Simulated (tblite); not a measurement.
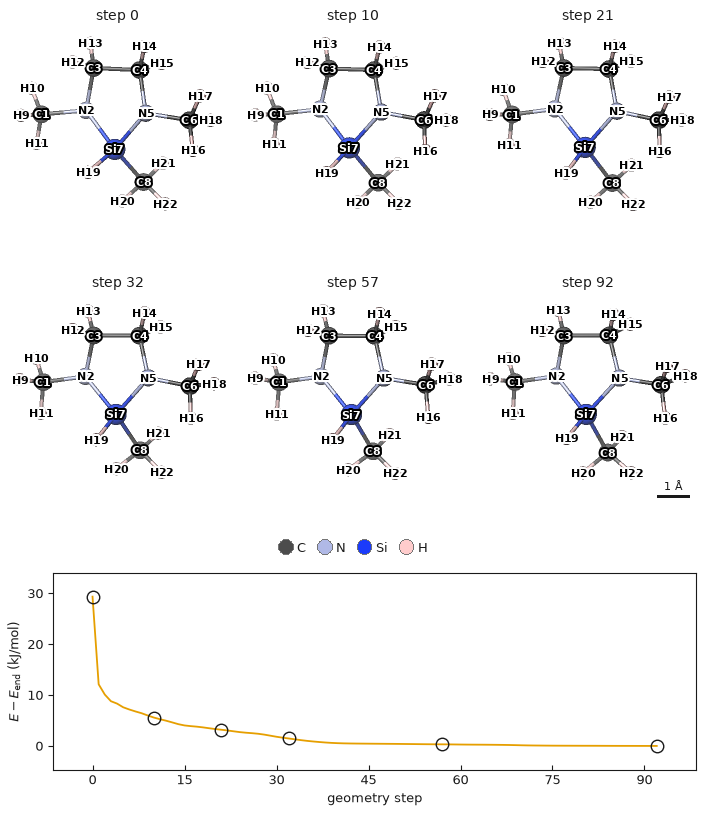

Frames of a relaxation of C5H14N2Si, marked on the history of the run. The picture is a ball-and-stick view, seen at a tilt.

Method: GFN2-xTB geometry optimisation, gas phase (tblite 0.8.0). 

### What happens along the run?

H21 moves most after the best rigid fit: 0.46 Å. By element the largest moves are H 0.46 Å, C 0.23 Å, N 0.16 Å, Si 0.09 Å. Near-neighbour distances that change, for instance: Si7–C8 1.823 → 1.897 Å, N2–C3 1.490 → 1.444 Å, C1–N2 1.469 → 1.434 Å, C4–N5 1.477 → 1.443 Å. Bond angles that change, for instance: N2–Si7–H19 110.3° → 117.3°, C8–Si7–H19 115.9° → 109.3°, C1–N2–C3 109.4° → 115.1°. The energy falls by 29.4 kJ/mol in 92 geometry steps. Cost: 1.3 s on 1 thread of Arm Neoverse N1, on a shared host. From step 0 to 10: H19 moves most (0.12 Å), energy −23.8 kJ/mol. From step 10 to 21: H19 moves most (0.15 Å), energy −2.40 kJ/mol. From step 21 to 32: H10 moves most (0.15 Å), energy −1.72 kJ/mol. From step 32 to 57: H18 moves most (0.16 Å), energy −1.15 kJ/mol. From step 57 to 92: H16 moves most (0.16 Å), energy −0.32 kJ/mol.
